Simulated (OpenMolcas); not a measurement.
**triplet BH2F, step by step**

Aim: a single-point energy (ROHF/STO-3G), then a single-point energy (FCI/STO-3G) of triplet BH2F. 

The results are computed with OpenMolcas 26.06.

**1. Starting point**

BH2F: 4 atoms, total charge 0, spin state triplet. SMILES of the parent species: `[H]B([H])F`. The coordinates come from a GFN2-xTB relaxation. That shape belongs to the parent species and isn't relaxed for this state.

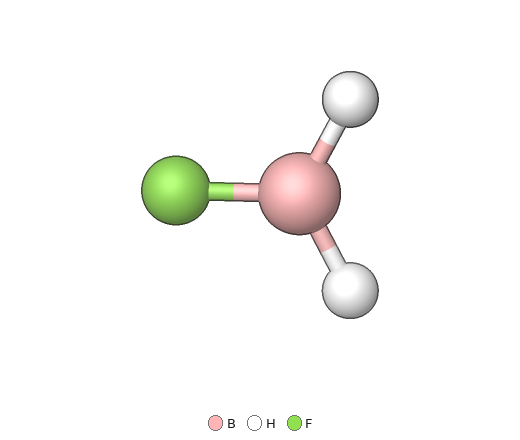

Viewed from a chosen angle; boron pink, hydrogen white, fluorine green.

**2. A single-point energy at ROHF/STO-3G (run 1)**

input.xyz

```xyz
4

B      0.029990     0.049200     0.000600
H      1.198420    -0.033970     0.015630
H     -0.578270     1.050180    -0.019450
F     -0.650140    -1.065400     0.003230
```

step1.input

```
>>> EXPORT MOLCAS_PRINT=2

&GATEWAY
  BasLib=$CurrDir
  Coord=input.xyz
  Basis=STO-3G
  Group=NoSym

&SEWARD

&SCF
  UHF
  Spin=3
  PrOrbitals=1 1

&RASSCF
  FileOrb=$Project.UnaOrb
  Spin=3
  Nactel=2 0 0
  Inactive=7
  Ras2=2
  OutOrbitals=Canonical
  OrbListing=Nothing
```

The basis set STO-3G is read from a file made from the Basis Set Exchange's data (not shown).

The run is started by

```console
export MOLCAS_MEM=1860
pymolcas step1.input > step1.log
```

The program printed, cut to the lines that bear on the results:

```text
--- Start Module: gateway ---
[...]
--- Stop Module: gateway /rc=_RC_ALL_IS_WELL_ ---
[...]
      Basis functions           12
[...]
--- Start Module: scf ---
[...]
       Convergence after  19 Iterations
[...]
::    Total SCF energy                               -123.3677195487
[...]
      Total spin, S                                     1.0013546063
[...]
--- Stop Module: scf /rc=_RC_ALL_IS_WELL_ ---
--- Start Module: rasscf ---
[...]
      Number of active orbitals                  2
[...]
      Spin quantum number                      1.0
[...]
      Active orbitals                            2
[...]
      Number of CSFs                             1
[...]
      Number of root(s) required                 1
[...]
      Convergence after  9 iterations
[...]
      printout of CI-coefficients larger than  0.05 for root  1
      energy=    -123.365618
      conf/sym  11     Coeff  Weight
             1  uu   1.00000 1.00000
      Natural orbitals and occupation numbers for root  1
      sym 1:   1.000000   1.000000
      ************************************************************************************************************************
      *                                                    Final results                                                     *
[...]
::    RASSCF root number  1 Total energy:   -123.36561798
[...]
      Total electronic charge=   16.000000
      Total            charge=   -0.000000
[...]
      Dipole Moment (debye):
      Origin of the operator (angstrom)=   -0.3559   -0.5832    0.0020
                   X= -1.1220E+00               Y= -1.8388E+00               Z=  2.7937E-03           Total=  2.1541E+00
      Quadrupole Moment (debye*angstrom):
[...]
--- Stop Module: rasscf /rc=_RC_ALL_IS_WELL_ ---
[...]
```

It took 2.2 s on 1 thread of Arm Neoverse V2, shared host; peak memory 0.37 GiB.

**3. A single-point energy at FCI/STO-3G (run 2)**

input.xyz is that of step 2.

step2.input

```
>>> EXPORT MOLCAS_PRINT=2

&GATEWAY
 BASLIB=$CurrDir
 COORD=input.xyz
 BASIS=STO-3G
 GROUP=NoSym

&SEWARD

&RASSCF
 FILEORB=$CurrDir/step1.RasOrb
 SPIN=3
 NACTEL=12 0 0
 INACTIVE=2
 RAS2=10
 CIROOT=3 3 1
 ORBLISTING=Nothing
 ORBAPPEAR=Compact
 CIONLY
```

The basis set STO-3G is read from a file made from the Basis Set Exchange's data (not shown).

The run is started by

```console
export MOLCAS_MEM=1860
pymolcas step2.input > step2.log
```

The program printed, cut to the lines that bear on the results:

```text
--- Start Module: gateway ---
[...]
--- Stop Module: gateway /rc=_RC_ALL_IS_WELL_ ---
--- Start Module: seward ---
[...]
      Basis functions           12
--- Stop Module: seward /rc=_RC_ALL_IS_WELL_ ---
--- Start Module: rasscf ---
[...]
      Number of active orbitals                 10
[...]
      Spin quantum number                      1.0
[...]
      Active orbitals                           10
[...]
      Number of CSFs                         20790
[...]
      Number of root(s) required                 3
[...]
      printout of CI-coefficients larger than  0.05 for root  1
      energy=    -123.441150
      conf/sym  1111111111     Coeff  Weight
             1  22222uu000  -0.94656 0.89597
            11  2222u2u000  -0.18860 0.03557
            36  2222udu00u  -0.06070 0.00368
            72  222u2ud0u0   0.05677 0.00322
           306  222ud2uu00   0.05661 0.00320
           396  2u22d2uu00  -0.05256 0.00276
[...]
      Natural orbitals and occupation numbers for root  1
      sym 1:   1.999305   1.981737   1.990531   1.966393   1.960812   1.021916   1.008807   0.032283   0.019880   0.018336
      Natural orbitals and occupation numbers for root  2
      sym 1:   1.999579   1.992312   1.004449   1.974580   1.978008   1.999208   0.995757   0.029176   0.008556   0.018375
      Natural orbitals and occupation numbers for root  3
      sym 1:   1.997177   1.959450   1.990544   1.020200   1.957660   1.995773   1.007956   0.033933   0.016042   0.021266
      ************************************************************************************************************************
      *                                                    Final results                                                     *
[...]
::    RASSCF root number  1 Total energy:   -123.44114977
::    RASSCF root number  2 Total energy:   -123.36915436
::    RASSCF root number  3 Total energy:   -123.31886399
[...]
      Total electronic charge=   16.000000
      Total            charge=   -0.000000
[...]
      Dipole Moment (debye):
      Origin of the operator (angstrom)=   -0.3559   -0.5832    0.0020
                   X= -6.5056E-01               Y= -1.0662E+00               Z= -8.5115E-05           Total=  1.2490E+00
      Quadrupole Moment (debye*angstrom):
[...]
--- Stop Module: rasscf /rc=_RC_ALL_IS_WELL_ ---
[...]
```

Wall time 4.2 s (1 thread of Arm Neoverse V2, shared host); peak memory 0.37 GiB.

The roots found:

```csv
excited state,energy (eV)
1,1.959
2,3.328
```

**4. Summary of results**

| quantity | value |
| --- | --- |
| run 1, ROHF/STO-3G: total energy | -123.36562 Eh |
| run 1, ROHF/STO-3G: dipole moment | 2.15 D |
| run 2, FCI/STO-3G: total energy | -123.44115 Eh |
| run 2, FCI/STO-3G: lowest excitation energy within this active space | 1.96 eV |

Mulliken charges (run 1, ROHF/STO-3G) run from -0.11 on B1 to +0.17 on F4. Excitation energies in a minimal basis are rough.
